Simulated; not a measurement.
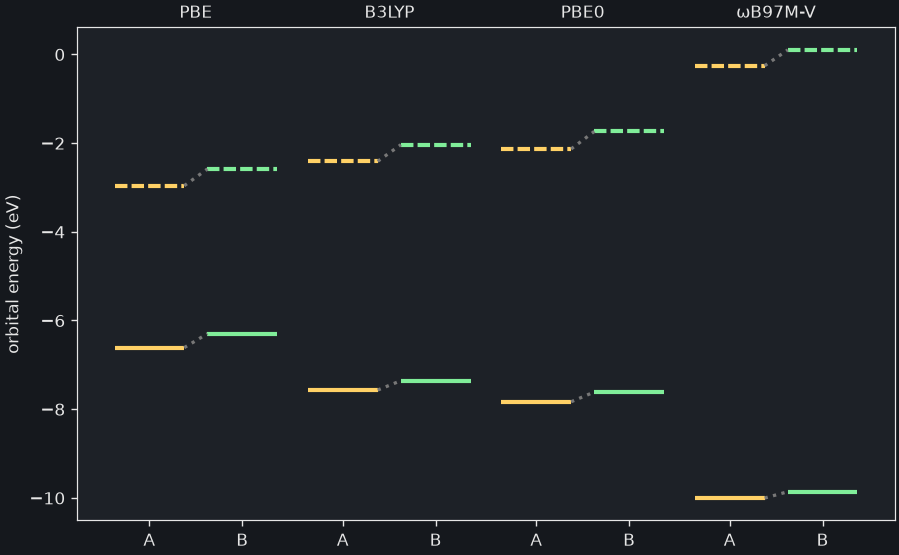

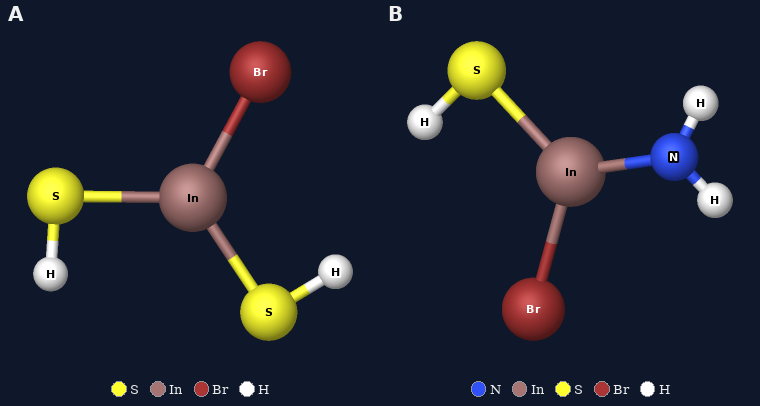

One change: A, InH₂S₂Br (SMILES [SH][In]([SH])[Br]), becomes B, InNH₃SBr (SMILES [NH2][In]([SH])[Br]). SH on In is replaced by NH₂. HOMO (solid) and LUMO (dashed) computed in def2-TZVPP at PBE0-D4/def2-TZVP geometries, both minima by their frequencies, gas phase. Empty levels above zero depend strongly on the basis.

### What does the change do to HOMO and LUMO?

PBE: the HOMO rises by 0.31 eV, the LUMO rises by 0.38 eV, and the separation goes from 3.65 to 3.71 eV. B3LYP: the HOMO rises by 0.21 eV, the LUMO rises by 0.38 eV, and the separation goes from 5.16 to 5.32 eV. PBE0: the HOMO rises by 0.22 eV, the LUMO rises by 0.40 eV, and the separation goes from 5.70 to 5.88 eV. ωB97M-V: the HOMO rises by 0.14 eV, the LUMO rises by 0.36 eV, and the separation goes from 9.75 to 9.96 eV.

### Do the functionals agree on the effect?

They agree on the direction for both levels; the HOMO shift lies between 0.14 and 0.31 eV and the LUMO shift between 0.36 and 0.40 eV, while the separations themselves differ by up to 6.2 eV between functionals.

Note: core potentials past krypton; spin-orbit coupling is left out, and with In it can shift these values.
